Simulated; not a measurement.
**A defect in a wire: (4,0) C nanotube, N in place of one C**

What does the defect do to the conductance?

Calculated with an electronic-structure code; DFT PBE, plane waves, PAW; relaxation of a wire's period, in the first sound run; inputs show where later runs differ.

**1. The starting structure**

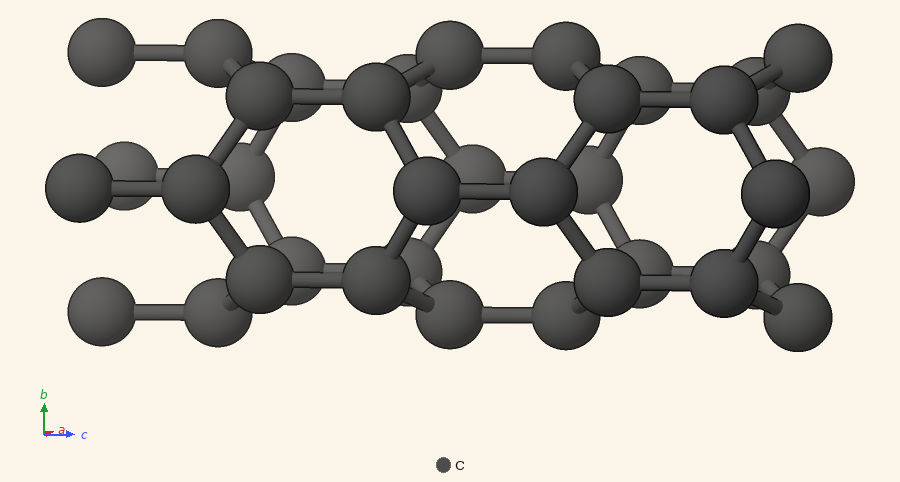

The starting structure, seen from the side, with the c axis across the page (carbon dark grey). 1×1×2 cells are drawn. Some periodic images of atoms are drawn too.

The cell holds 16 atoms: 16 C. Cell: a = 9.932 Å, b = 9.932 Å, c = 4.260 Å, α = 90.0°, β = 90.0°, γ = 90.0°. Vacuum lies along a and b. The structure's axis is c.

**2. The relaxed wire**

Band widths follow the bond lengths, so the wire is relaxed first. The atoms and the third cell vector are free; the box across stays fixed as vacuum. A Fermi-Dirac smearing is set since the result may be a metal. The pressure printed is a third of the stress's trace over the whole box, vacuum included; only the stress along the axis is relaxed.

The input, input.yaml:

```yaml
crystal:
  lattice:
    - [9.932, 0.0, 0.0]
    - [0.0, 9.932, 0.0]
    - [0.0, 0.0, 4.26]
  atoms:
    - { symbol: C, position: [0.342327829, 0.499977252, 0.0] }
    - { symbol: C, position: [0.499977252, 0.657626674, 0.0] }
    - { symbol: C, position: [0.499977252, 0.342327829, 0.0] }
    - { symbol: C, position: [0.657626674, 0.499977252, 0.0] }
    - { symbol: C, position: [0.342327829, 0.499977252, 0.333333333] }
    - { symbol: C, position: [0.499977252, 0.657626674, 0.333333333] }
    - { symbol: C, position: [0.499977252, 0.342327829, 0.333333333] }
    - { symbol: C, position: [0.657626674, 0.499977252, 0.333333333] }
    - { symbol: C, position: [0.388502276, 0.611452227, 0.5] }
    - { symbol: C, position: [0.388502276, 0.388502276, 0.5] }
    - { symbol: C, position: [0.611452227, 0.611452227, 0.5] }
    - { symbol: C, position: [0.611452227, 0.388502276, 0.5] }
    - { symbol: C, position: [0.388502276, 0.611452227, 0.833333333] }
    - { symbol: C, position: [0.388502276, 0.388502276, 0.833333333] }
    - { symbol: C, position: [0.611452227, 0.611452227, 0.833333333] }
    - { symbol: C, position: [0.611452227, 0.388502276, 0.833333333] }
kpoints:
  mp_grid: { grid: [1, 1, 19] }
scf:
  occupations: { method: fermi_dirac, width: 0.05 }
hamiltonian:
  xc: pbe
relax:
  cell: { fix: [a, b, alpha, beta, gamma] }
  max_steps: 60
```

On the command line:

```
> dft run input.yaml --threads 4 --pin off --max-ram 16384MiB --backend cpu --events-out ev --progress --plain --runs-dir out
```

Numbers of over 12 decimals in the logs are rounded to 6 here.

Log:

```text
Engine: dft, aarch64-unknown-linux-gnu
Pseudopotentials: kind: paw
Pseudopotential: C, paw, valence charge 4, recommended cutoff 420 eV (normal), C.paw
Functional definition: PBE
  parameter kappa = 0.804
  parameter beta = 0.066725
  exchange = pbe_x(kappa = kappa, mu = beta*pi^2/3)
  correlation = pbe_c(beta = beta)
Crystal: 16 atoms, lattice volume = 420.226 Å³
Basis set: ecut = 420 eV, 8195 PW (Γ), exchange–correlation on 144×144×60 points (8 copies of the dense FFT grid, shifted against one another)
Bands: 48, of which v1, the nominal top of the filled ones, is band 32 counted from 1 (31 counted from 0)
Symmetry: 16 space group operations
Space group: P4/mmm (ITA 123), of the structure as read, at distance tolerance 7.5e-5 Å
k-points: 10 of 19
Non-local potential: C, projectors of the file, l = 0: 2, l = 1: 2, l = 2: 1
PAW form: soft (Blöchl's): semilocal exchange-correlation on the pseudo side does not see the compensation charge
PAW one-centre angular grid: C, 110 points (default); XC on 64 Gauss nodes
Initial density: superposition of atomic densities (neutral atoms: chi_scale 0, normalization atom), corrected by the library's trained network
Initial wavefunctions: pseudopotential atomic-orbital guess
Functional: x = pbe(κ = 0.804, μ = 0.219515), c = pbe(β = 0.066725)
SCF iter   1: F=—  HF=-4000.759177 eV  |F-HF|=—  |Δ(HF+E_count)|=         —  Δρ=7.08e-3  dr2=1.08e-1  ethr=1.77e-3  ⟨swp⟩=12.1  Hψ=3260  notcnv=0  defer=55
preconditioner: auto → LDOS  [metal: Δε(μ)=0.043 eV  Ē_g=14.052 eV  σ=0.050 eV  W_gap=0.21  n_scr=54 (ndim 8)  ℏωp=14.5 eV  f_vac=0.637  D(μ)=8.24/eV (n_scr^D=42)  β→1.0]
SCF iter   2: F=—  HF=-4000.778898 eV  |F-HF|=—  |Δ(HF+E_count)|=   1.97e-2  Δρ=1.54e-3  dr2=7.97e-3  ethr=1.68e-4  ⟨swp⟩=3.9  Hψ=994  notcnv=0  defer=86
SCF iter   3: F=—  HF=-4000.781795 eV  |F-HF|=—  |Δ(HF+E_count)|=   2.90e-3  Δρ=4.31e-4  dr2=7.21e-4  ethr=1.25e-5  ⟨swp⟩=2.4  Hψ=808  notcnv=0  defer=86
SCF iter   4: F=—  HF=-4000.782224 eV  |F-HF|=—  |Δ(HF+E_count)|=   4.30e-4  Δρ=1.54e-4  dr2=1.09e-4  ethr=1.13e-6  ⟨swp⟩=2.1  Hψ=761  notcnv=0  defer=86
SCF iter   5: F=—  HF=-4000.782314 eV  |F-HF|=—  |Δ(HF+E_count)|=   8.99e-5  Δρ=4.37e-5  dr2=5.08e-6  ethr=1.71e-7  ⟨swp⟩=2.1  Hψ=729  notcnv=0  defer=86
SCF iter   6: F=—  HF=-4000.782473 eV  |F-HF|=—  |Δ(HF+E_count)|=   1.59e-4  Δρ=9.16e-6  dr2=3.35e-7  ethr=7.94e-9  ⟨swp⟩=2.1  Hψ=784  notcnv=0  defer=86
SCF iter   7: F=-4000.782475 eV  HF=-4000.782474 eV  |F-HF|=1.07e-7  |Δ(HF+E_count)|=   1.02e-6  Δρ=2.31e-6  dr2=2.17e-8  ethr=1.56e-10  ⟨swp⟩=5.0  Hψ=1768  notcnv=0
SCF 1 converged in 7 iterations: F = -4000.782475 eV  dr2 = 2.17e-8
  greatest PAW one-centre occupation: 0.684 electrons in one spin orbital (limit 2), on the C atom at site 15 (counted from 0), in its partial waves of l = 0
relax step   1: F+E_penalty+E_count = -4000.78247460 eV  Δ(F+E_penalty+E_count) = +0.000e0 eV  max|allowed force component| = 2.360e0 eV/Å  Δτ_max = 0.0000 Å  P = +8.733 GPa  Ω = 420.226 Å³  fix = [a, b, alpha, beta, gamma]  reactions: a +11.211, b +11.211 GPa  (7 SCF iters, dr2 threshold 1.00e-7 eV, accepted)
Crystal: 16 atoms, lattice volume = 419.466 Å³
Basis set: ecut = 420 eV, 8187 PW (Γ), exchange–correlation on 144×144×60 points (8 copies of the dense FFT grid, shifted against one another)
Initial density: handed on by an earlier stage of this run
Initial wavefunctions: those handed on with the density
iter 1 solved again at ethr=1.33e-3 eV; its pass at ethr=3.10e-3 eV (dr2=8.49e-1 eV) is discarded
SCF iter   1: F=—  HF=-4002.717880 eV  |F-HF|=—  |Δ(HF+E_count)|=         —  Δρ=1.41e-2  dr2=7.98e-1  ethr=1.33e-3  ⟨swp⟩=2.8  Hψ=2095  notcnv=0
preconditioner: auto → LDOS  [insulator: Δε(μ)=0.211 eV  Ē_g=13.456 eV  σ=0.050 eV  W_gap=0.60  n_scr=54 (ndim 8)  ℏωp=14.5 eV  f_vac=0.624  D(μ)=5.19/eV (n_scr^D=22)  ε∞_Penn≈2.2  β→1.0]
SCF iter   2: F=—  HF=-4002.560762 eV  |F-HF|=—  |Δ(HF+E_count)|=   1.57e-1  Δρ=7.41e-3  dr2=3.24e-1  ethr=1.25e-3  ⟨swp⟩=3.8  Hψ=1268  notcnv=0  defer=8
SCF iter   3: F=—  HF=-4002.484123 eV  |F-HF|=—  |Δ(HF+E_count)|=   7.66e-2  Δρ=1.12e-3  dr2=3.85e-3  ethr=5.06e-4  ⟨swp⟩=3.2  Hψ=852  notcnv=0  defer=53
SCF iter   4: F=—  HF=-4002.485169 eV  |F-HF|=—  |Δ(HF+E_count)|=   1.05e-3  Δρ=2.47e-4  dr2=2.31e-4  ethr=6.01e-6  ⟨swp⟩=2.0  Hψ=810  notcnv=0  defer=71
SCF iter   5: F=—  HF=-4002.485422 eV  |F-HF|=—  |Δ(HF+E_count)|=   2.53e-4  Δρ=7.26e-5  dr2=3.33e-5  ethr=3.62e-7  ⟨swp⟩=2.0  Hψ=806  notcnv=0  defer=71
SCF iter   6: F=—  HF=-4002.485423 eV  |F-HF|=—  |Δ(HF+E_count)|=   5.54e-7  Δρ=1.49e-5  dr2=1.77e-6  ethr=5.20e-8  ⟨swp⟩=2.0  Hψ=697  notcnv=0  defer=71
SCF iter   7: F=-4002.485423 eV  HF=-4002.485423 eV  |F-HF|=1.80e-7  |Δ(HF+E_count)|=   4.11e-7  Δρ=4.55e-6  dr2=6.84e-8  ethr=2.50e-9  ⟨swp⟩=5.0  Hψ=1602  notcnv=0
SCF 2 converged in 7 iterations: F = -4002.485423 eV  dr2 = 6.84e-8
  greatest PAW one-centre occupation: 0.672 electrons in one spin orbital (limit 2), on the C atom at site 12 (counted from 0), in its partial waves of l = 0
relax step   2: F+E_penalty+E_count = -4002.48542312 eV  Δ(F+E_penalty+E_count) = -1.703e0 eV  max|allowed force component| = 1.492e0 eV/Å  Δτ_max = 0.0628 Å  P = +3.198 GPa  Ω = 419.466 Å³  energy of the carried Pulay correction = +8.605e-4 eV  fix = [a, b, alpha, beta, gamma]  reactions: a +5.514, b +5.514 GPa  (7 SCF iters, dr2 threshold 1.60e-6 eV, accepted)
Crystal: 16 atoms, lattice volume = 412.635 Å³
Basis set: ecut = 420 eV, 8033 PW (Γ), exchange–correlation on 144×144×60 points (8 copies of the dense FFT grid, shifted against one another)
iter 1 solved again at ethr=1.35e-3 eV; its pass at ethr=3.10e-3 eV (dr2=8.62e-1 eV) is discarded
SCF iter   1: F=—  HF=-4003.385720 eV  |F-HF|=—  |Δ(HF+E_count)|=         —  Δρ=1.59e-2  dr2=8.43e-1  ethr=1.35e-3  ⟨swp⟩=3.1  Hψ=2370  notcnv=0  defer=3
preconditioner: auto → LDOS  [metal: Δε(μ)=0.004 eV  Ē_g=13.318 eV  σ=0.050 eV  W_gap=0.02  n_scr=54 (ndim 8)  ℏωp=14.6 eV  f_vac=0.609  D(μ)=3.23/eV (n_scr^D=8)  β→1.0]
SCF iter   2: F=—  HF=-4003.270183 eV  |F-HF|=—  |Δ(HF+E_count)|=   1.16e-1  Δρ=8.19e-3  dr2=5.29e-1  ethr=1.32e-3  ⟨swp⟩=4.0  Hψ=1213  notcnv=0  defer=3
SCF iter   3: F=—  HF=-4003.111487 eV  |F-HF|=—  |Δ(HF+E_count)|=   1.59e-1  Δρ=9.88e-4  dr2=2.15e-3  ethr=8.26e-4  ⟨swp⟩=3.1  Hψ=861  notcnv=0  defer=29
SCF iter   4: F=—  HF=-4003.111056 eV  |F-HF|=—  |Δ(HF+E_count)|=   4.30e-4  Δρ=1.77e-4  dr2=6.83e-5  ethr=3.35e-6  ⟨swp⟩=2.3  Hψ=847  notcnv=0  defer=79
SCF iter   5: F=—  HF=-4003.111204 eV  |F-HF|=—  |Δ(HF+E_count)|=   1.48e-4  Δρ=3.66e-5  dr2=4.03e-6  ethr=1.07e-7  ⟨swp⟩=2.0  Hψ=706  notcnv=0  defer=79
SCF iter   6: F=-4003.111208 eV  HF=-4003.111208 eV  |F-HF|=9.84e-8  |Δ(HF+E_count)|=   3.54e-6  Δρ=1.06e-5  dr2=5.29e-7  ethr=2.50e-9  ⟨swp⟩=5.0  Hψ=1732  notcnv=0
SCF 3 converged in 6 iterations: F = -4003.111208 eV  dr2 = 5.29e-7
  greatest PAW one-centre occupation: 0.666 electrons in one spin orbital (limit 2), on the C atom at site 7 (counted from 0), in its partial waves of l = 0
relax step   3: F+E_penalty+E_count = -4003.11120756 eV  Δ(F+E_penalty+E_count) = -6.258e-1 eV  max|allowed force component| = 2.345e-1 eV/Å  Δτ_max = 0.0666 Å  P = +0.389 GPa  Ω = 412.635 Å³  energy of the carried Pulay correction = +8.665e-3 eV  fix = [a, b, alpha, beta, gamma]  reactions: a -0.403, b -0.403 GPa  (6 SCF iters, dr2 threshold 1.60e-6 eV, accepted)
[...]
relax step   4: F+E_penalty+E_count = -4003.13962144 eV  Δ(F+E_penalty+E_count) = -2.841e-2 eV  max|allowed force component| = 9.463e-2 eV/Å  Δτ_max = 0.0088 Å  P = -0.052 GPa  Ω = 415.832 Å³  energy of the carried Pulay correction = +4.997e-3 eV  fix = [a, b, alpha, beta, gamma]  reactions: a -0.029, b -0.029 GPa  (5 SCF iters, dr2 threshold 1.60e-6 eV, accepted)
[...]
relax step   5: F+E_penalty+E_count = -4003.14013822 eV  Δ(F+E_penalty+E_count) = -5.168e-4 eV  max|allowed force component| = 1.879e-2 eV/Å  Δτ_max = 0.0008 Å  P = -0.051 GPa  Ω = 415.953 Å³  energy of the carried Pulay correction = +4.858e-3 eV  fix = [a, b, alpha, beta, gamma]  reactions: a -0.039, b -0.039 GPa  (3 SCF iters, dr2 threshold 5.60e-7 eV, accepted)
[...]
relax step   6: F+E_penalty+E_count = -4003.14030284 eV  Δ(F+E_penalty+E_count) = -1.646e-4 eV  max|allowed force component| = 8.784e-3 eV/Å  Δτ_max = 0.0003 Å  P = +0.015 GPa  Ω = 415.825 Å³  energy of the carried Pulay correction = +5.005e-3 eV  fix = [a, b, alpha, beta, gamma]  reactions: a -0.016, b -0.016 GPa  (4 SCF iters, dr2 threshold 2.21e-8 eV, accepted)
[...]
relax step   7: F+E_penalty+E_count = -4003.14021502 eV  Δ(F+E_penalty+E_count) = +8.782e-5 eV  max|allowed force component| = 5.737e-4 eV/Å  Δτ_max = 0.0000 Å  P = -0.018 GPa  Ω = 415.919 Å³  energy of the carried Pulay correction = +4.897e-3 eV  fix = [a, b, alpha, beta, gamma]  reactions: a -0.021, b -0.021 GPa  (4 SCF iters, dr2 threshold 1.43e-8 eV, accepted)
Initial wavefunctions: pseudopotential atomic-orbital guess (no wavefunctions were taken with the density)
iter 1 solved again at ethr=6.71e-8 eV; its pass at ethr=3.10e-3 eV (dr2=4.29e-5 eV) is discarded
SCF iter   1: F=—  HF=-4003.135550 eV  |F-HF|=—  |Δ(HF+E_count)|=         —  Δρ=4.03e-5  dr2=8.51e-7  ethr=6.71e-8  ⟨swp⟩=8.7  Hψ=5483  notcnv=0  defer=4
preconditioner: auto → LDOS  [metal: Δε(μ)=0.048 eV  Ē_g=13.360 eV  σ=0.050 eV  W_gap=0.24  n_scr=54 (ndim 8)  ℏωp=14.6 eV  f_vac=0.614  D(μ)=3.06/eV (n_scr^D=8)  β→1.0]
SCF iter   2: F=—  HF=-4003.135671 eV  |F-HF|=—  |Δ(HF+E_count)|=   1.20e-4  Δρ=3.02e-6  dr2=1.76e-8  ethr=1.33e-9  ⟨swp⟩=2.2  Hψ=858  notcnv=0  defer=3
SCF iter   3: F=—  HF=-4003.135671 eV  |F-HF|=—  |Δ(HF+E_count)|=  1.50e-10  Δρ=5.10e-7  dr2=8.00e-10  ethr=2.74e-11  ⟨swp⟩=3.1  Hψ=986  notcnv=0  defer=3
SCF iter   4: F=-4003.135671 eV  HF=-4003.135671 eV  |F-HF|=1.50e-11  |Δ(HF+E_count)|=  2.05e-11  Δρ=1.02e-7  dr2=2.97e-11  ethr=1.00e-12  ⟨swp⟩=5.0  Hψ=1732  notcnv=0
SCF 8 converged in 4 iterations: F = -4003.135671 eV  dr2 = 2.97e-11
relax step   8: F+E_penalty+E_count = -4003.13567051 eV  Δ(F+E_penalty+E_count) = +4.545e-3 eV  max|allowed force component| = 7.891e-4 eV/Å  Δτ_max = 0.0000 Å  P = -0.024 GPa  Ω = 415.919 Å³  fix = [a, b, alpha, beta, gamma]  reactions: a -0.014, b -0.014 GPa  stress off target by 4.50e-2 GPa on what of the cell is left free  SCF on the basis re-selected at this cell (its energy is not comparable with the rows above)  (4 SCF iters)
basis re-selected at this cell: Δ(F+E_penalty+E_count) = +4.545e-3 eV, ΔP = -0.006 GPa vs the last step (what re-selecting the basis moved, of the pressure what is left beyond the Pulay correction that the steps carried, after the strain that the cell walked since its last selection, with what the two solves' SCF thresholds leave and, on support functions, any second-order correction that the steps lacked; it is no m [...]
SCF converged after 4 iterations
Free energy (F): -4003.135671 eV
Harris-Foulkes:  -4003.135671 eV  (|F-HF|=1.50e-11)
Internal energy: -4003.113420 eV  (E = F + TS)
E sigma→0 (E₀):  -4003.124545 eV
Entropy (-TS):   -0.022251 eV (-1.391 meV/atom)
Fermi energy:    -1.685232 eV
--- Per-component energies (eV) ---
  E_band       = -619.658622
  E_kinetic    = 1442.455251
  E_local      = -12735.138496  (includes V_loc(G=0)·N_el)
  E_nonlocal   = 435.012881
  E_hartree    = 5644.022259
  E_xc         = -762.451308
  E_vxc        = -943.685888  (∫ρ·V_xc dr)
  E_paw        = -1587.503432  (= ΣΔE_a)
  E_vpaw       = -106.347228  (= ΣTr[D̂ρ^β])
  E_aug_tail   = 0.000119  (compensation charges beyond the density's cutoff)
  E_ewald      = 3560.489307
  E_smearing   = -0.022251  (= −TS)
  E_closure    = -0.000000  (closes the sum)
  Σ components = -4003.135671   (vs F -4003.135671, Δ=0.00e0)
--- Forces (eV/Å), atoms counted from 1 ---
  atom   1  C     -0.00019365     0.00000000     0.00078910
  atom   2  C     -0.00000000     0.00019365     0.00078910
  atom   3  C     -0.00000000    -0.00019365     0.00078910
  atom   4  C      0.00019365     0.00000000     0.00078910
  atom   5  C     -0.00019365    -0.00000000    -0.00078910
  atom   6  C     -0.00000000     0.00019365    -0.00078910
  atom   7  C     -0.00000000    -0.00019365    -0.00078910
  atom   8  C      0.00019365     0.00000000    -0.00078910
  atom   9  C      0.00008178    -0.00008178     0.00028133
  atom  10  C      0.00008178     0.00008178     0.00028133
  atom  11  C     -0.00008178    -0.00008178     0.00028133
  atom  12  C     -0.00008178     0.00008178     0.00028133
  atom  13  C      0.00008178    -0.00008178    -0.00028133
  atom  14  C      0.00008178     0.00008178    -0.00028133
  atom  15  C     -0.00008178    -0.00008178    -0.00028133
  atom  16  C     -0.00008178     0.00008178    -0.00028133
  max |Σ_I F_I| component: 2.17e-19 eV/Å
--- Stress (GPa, compression-positive) ---
       -0.014227       0.000000       0.000000
        0.000000      -0.014227       0.000000
        0.000000       0.000000      -0.045013
  P = ⅓ Tr σ = -0.0245 GPa (-0.245 kbar)
--- Relaxed structure (7 steps of the walk, 7 accepted, 1 SCFs on fresh bases) ---
  F+E_penalty+E_count = -4003.13567051 eV   max|allowed force component| = 7.891e-4 eV/Å   (the final SCF, on the basis selected at the relaxed cell)
  cell:  # Å, volume = 415.9193 Å³
    - [9.932, 0.0, 0.0]
    - [0.0, 9.932, 0.0]
    - [0.0, 0.0, 4.216340]
  atoms:
    - { symbol: C, position: [0.330193, 0.499977251625, 0.00206696] }
    - { symbol: C, position: [0.499977251625, 0.669762, 0.00206696] }
    - { symbol: C, position: [0.499977251625, 0.330193, 0.00206696] }
    - { symbol: C, position: [0.669762, 0.499977251625, 0.00206696] }
    - { symbol: C, position: [0.330193, 0.499977251625, 0.331266] }
    - { symbol: C, position: [0.499977251625, 0.669762, 0.331266] }
    - { symbol: C, position: [0.499977251625, 0.330193, 0.331266] }
    - { symbol: C, position: [0.669762, 0.499977251625, 0.331266] }
    - { symbol: C, position: [0.379906, 0.620048, 0.502108] }
    - { symbol: C, position: [0.379906, 0.379906, 0.502108] }
    - { symbol: C, position: [0.620048, 0.620048, 0.502108] }
    - { symbol: C, position: [0.620048, 0.379906, 0.502108] }
    - { symbol: C, position: [0.379906, 0.620048, 0.831226] }
    - { symbol: C, position: [0.379906, 0.379906, 0.831226] }
    - { symbol: C, position: [0.620048, 0.620048, 0.831226] }
    - { symbol: C, position: [0.620048, 0.379906, 0.831226] }
```

Run time: 25 s. Hardware: 4 threads of Arm Neoverse V1, shared host; peak memory 0.88 GiB.

The steps of the relaxation:

```
step  energy less that of the first step (eV)  largest force component (eV/Å)  pressure (GPa)  volume (Å³)
   1                                   0.0000                          2.3600            8.73       420.23
   2                                  -1.7029                          1.4922            3.20       419.47
   3                                  -2.3287                          0.2345            0.39       412.63
   4                                  -2.3571                          0.0946           -0.05       415.83
   5                                  -2.3577                          0.0188           -0.05       415.95
   6                                  -2.3578                          0.0088            0.01       415.82
   7                                  -2.3577                          0.0006           -0.02       415.92
  8*                                  -2.3532                          0.0008           -0.02       415.92
```

Relaxation steps marked * repeat the geometry before them on a plane-wave basis chosen anew for their cell, so energy and pressure can jump there.

The run keeps the 16 symmetry operations that it works with, so distortions that break them were not tested.

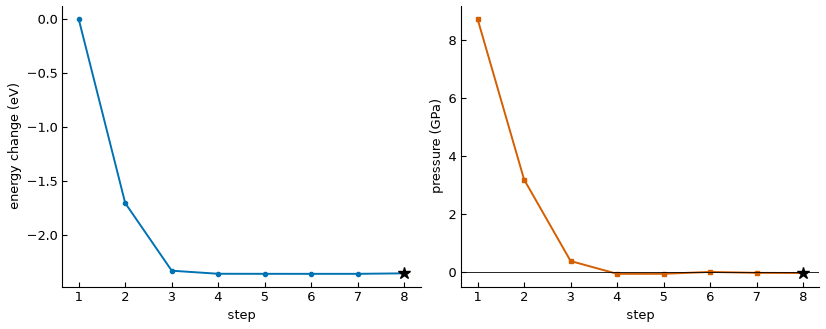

Energy and pressure along the relaxation. Stars mark steps on a basis chosen anew.

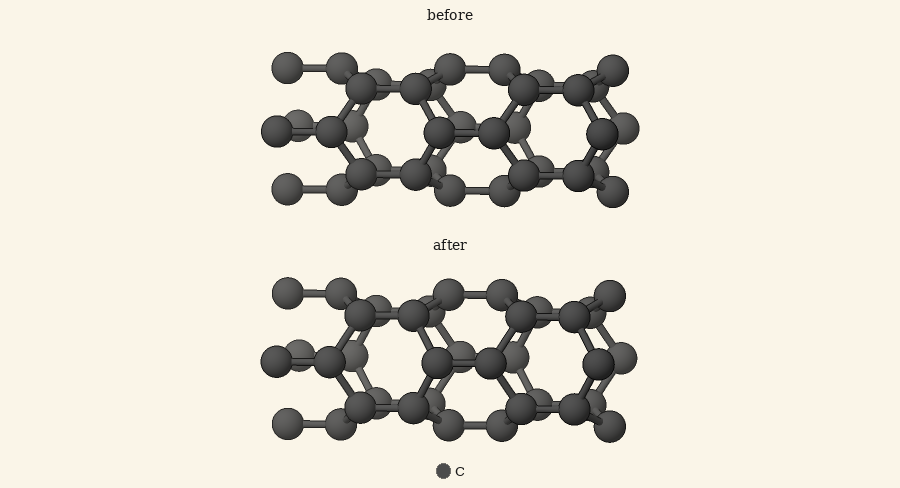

Before and after, at one scale.

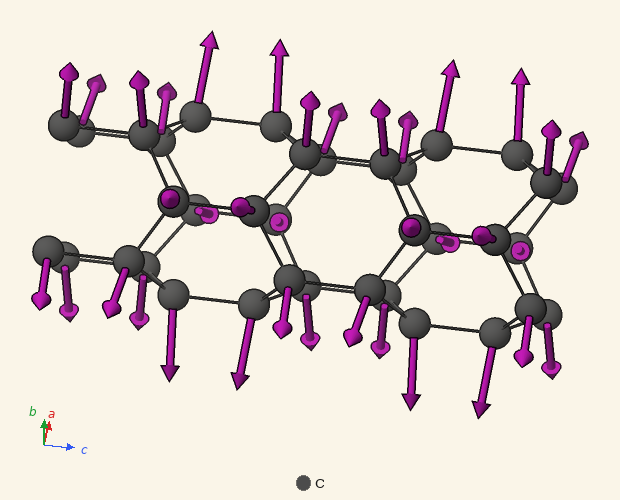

Displacements in the relaxation, exaggerated, measured against the changing cell; the longest in the cell stands for 0.12 Å. 1×1×2 cells are drawn. Some periodic images of atoms are drawn too.

```
cell as run  before  after  change
      c (Å)   4.260  4.216  -1.0 %
```

The atoms that moved most (Å, along periodic axes as changes of fractional coordinates times the final cell, across vacuum about the mean position):

```
atom      dx      dy      dz  length
 C11   0.085   0.085   0.009   0.121
 C15   0.085   0.085  -0.009   0.121
  C9  -0.085   0.085   0.009   0.121
 C12   0.085  -0.085   0.009   0.121
 C13  -0.085   0.085  -0.009   0.121
 C16   0.085  -0.085  -0.009   0.121
 C10  -0.085  -0.085   0.009   0.121
 C14  -0.085  -0.085  -0.009   0.121
```

Numbers from this step:

```
energy at zero smearing    : -4003.1245 eV
cell length along the wire : 4.216 Å
```

The cell's length comes to 4.216 Å with spin left out.

(Part 1 of 5 ends here.)

[Logs are printed without paths, hosts, clocks, repeated set-up lines and the standing remarks that a program may print on its own settings, such as how far it seeks lower states.]

[Hosts, paths, dates, database ids (printed as entryN), source tags and the programs' standing remarks are cut or masked in the printed files.]
